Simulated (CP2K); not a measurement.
**CH5GeSSe− (SMILES C[Se][GeH2][S-]): GFN2-xTB**

Wanted: the energy of CH5GeSSe−. 

The calculation is run with CP2K 2026.2.

## (1) The molecule

CH5GeSSe−: 9 atoms, total charge -1, spin state singlet. SMILES: `C[Se][GeH2][S-]`. Geometry: a GFN2-xTB relaxation, a rough one for these elements and not checked as a minimum.

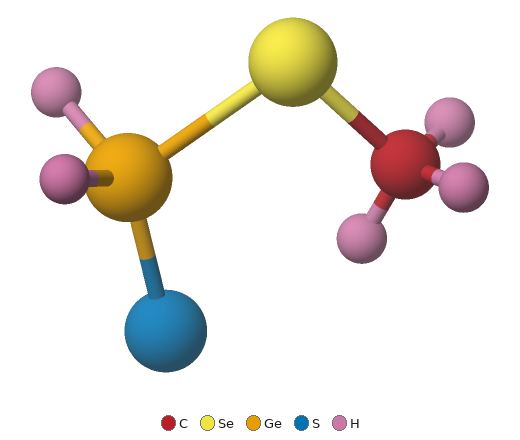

The structure, seen from a chosen angle (carbon red, selenium yellow, germanium amber, sulfur blue, hydrogen pink).

## (2) The energy at GFN2-xTB

The input, molecule.xyz:

```xyz
9

C      0.023830     1.255230    -1.109270
Se     1.040170     0.958750     0.535770
Ge     0.008480    -1.209800     1.112350
S     -1.384360    -1.906950    -0.280940
H     -0.616620     0.386090    -1.267450
H     -0.577150     2.154350    -0.994670
H      0.719010     1.370140    -1.937380
H      1.269280    -2.073870     1.382510
H     -0.482640    -0.933940     2.559080
```

The input, mol.inp:

```
&global
  project_name mol
  run_type ENERGY
  print_level LOW
&end global
&force_eval
  method Quickstep
  &dft
    charge -1
    multiplicity 1
    &qs
      method XTB
      eps_default 1.0E-10
      &xtb
        gfn_type TBLITE
        &tblite
          method GFN2
        &end tblite
        check_atomic_charges F
      &end xtb
    &end qs
    &poisson
      periodic NONE
      poisson_solver ANALYTIC
    &end poisson
    &scf
      scf_guess ATOMIC
      eps_scf 1.0E-07
      max_scf 59
      added_mos 8
      eps_diis 0.01
      &diagonalization
        algorithm STANDARD
      &end diagonalization
      &mixing
        method DIRECT_P_MIXING
        alpha 0.2
      &end mixing
      &smear ON
        method FERMI_DIRAC
        electronic_temperature [K] 300
      &end smear
    &end scf
    &print
      &moments
        periodic F
        reference COM
        max_moment 1
      &end moments
      &mo ON
        energies T
        occupation_numbers T
        ndigits 6
        &each
          qs_scf 0
        &end each
        add_last NUMERIC
      &end mo
      &hirshfeld OFF
      &end hirshfeld
    &end print
  &end dft
  &subsys
    &cell
      abc [angstrom] 14.7 16.2 16.5
      periodic NONE
    &end cell
    &topology
      coord_file_name molecule.xyz
      coord_file_format XYZ
      &center_coordinates
      &end center_coordinates
    &end topology
  &end subsys
&end force_eval
```

Started as:

```console
$ OMP_NUM_THREADS=1 cp2k.psmp -i mol.inp > mol.out 2>&1
```

The program printed:

```text
CP2K| version string:                                       CP2K version 2026.2
 CP2K| Input file name                                                   mol.inp

 GLOBAL| Basis set file name                                           BASIS_SET
 GLOBAL| Potential file name                                           POTENTIAL
 GLOBAL| Coordinate file name                                       molecule.xyz
 GLOBAL| Method name                                                        CP2K
 GLOBAL| Project name                                                        mol
 GLOBAL| Run type                                                         ENERGY
 GLOBAL| FFT library                                                       FFTW3
 GLOBAL| Diagonalization library                                       ScaLAPACK
 GLOBAL| Global print level                                                  LOW
 GLOBAL| Total number of message passing processes                             1
 GLOBAL| Number of threads for this process                                    1
 GLOBAL| CPU model name                                 Intel(R) Xeon(R) 6975P-C

 GENERATE|  Preliminary Number of Bonds generated:                             0
 GENERATE|  Achieved consistency in connectivity generation.

[... 78 lines left out ...]
  *** SCF run converged in    18 steps ***
[... 2 lines left out ...]
  Repulsive potential energy:                                   0.07638365388991
[... 1 line left out ...]
  Self-consistent dispersion energy:                           -0.00792894824251
[... 2 lines left out ...]
  Electronic entropic energy:                                  -0.00000000000000
[... 2 lines left out ...]
  Total energy:                                               -13.34282902402223
[... 2 lines left out ...]
 TB_DIPOLE| Dipole type                                             non-periodic
[... 1 line left out ...]
 TB_DIPOLE| Moment [a.u.]           0.60056750       0.83204086       0.13493908
[... 1 line left out ...]
 TB_DIPOLE| Derivative [a.u.]       0.00000000       0.00000000       0.00000000
[... 41 lines left out ...]
 -------------------------------------------------------------------------------
```

It took 0.84 s on 1 thread of Intel Xeon 6975P-C (Granite Rapids), shared host; peak memory 0.19 GiB.

## (3) What came out

Level: GFN2-xTB.

| quantity | value |
| --- | --- |
| total energy | -13.34283 Eh |
| HOMO energy | -5.31 eV |
| LUMO energy | -2.06 eV |
| HOMO–LUMO gap | 3.24 eV |
